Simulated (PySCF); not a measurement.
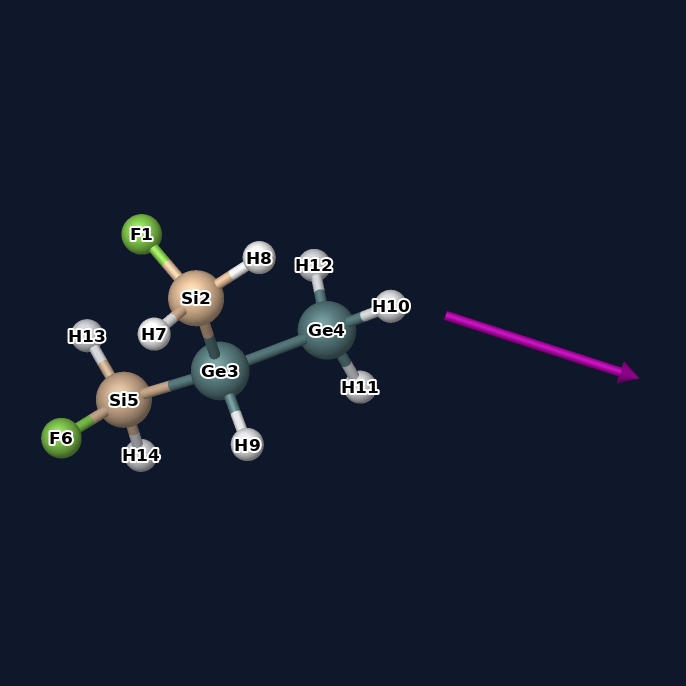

The arrow beside the molecule shows the direction of the dipole moment, from the negative to the positive end (its length means nothing). The computed structure is the end point of a GFN2-xTB optimisation. No frequency run is at hand to confirm it as a minimum. Properties computed with B3LYP/pcJ-1 (pcSseg-1 on Ge), gas phase (PySCF 2.14.0).

Question: How large is the dipole moment?

Answer: 1.66 D; it points from the side of F1, F6, H13 to the side of H10, H11 (the outermost atoms at the two ends).

The geometry is semi-empirical. Around Ge, Si such bond lengths and angles can be off by a tenth of an ångström or more and by several degrees, and values that hang on the shape move with them.

Cost: the PySCF run behind this (14 atoms in its input) needed 4.8 min of wall time on one thread of Arm Neoverse N1, with a peak memory of 1.3 GiB. The host was shared, so the time is rough.
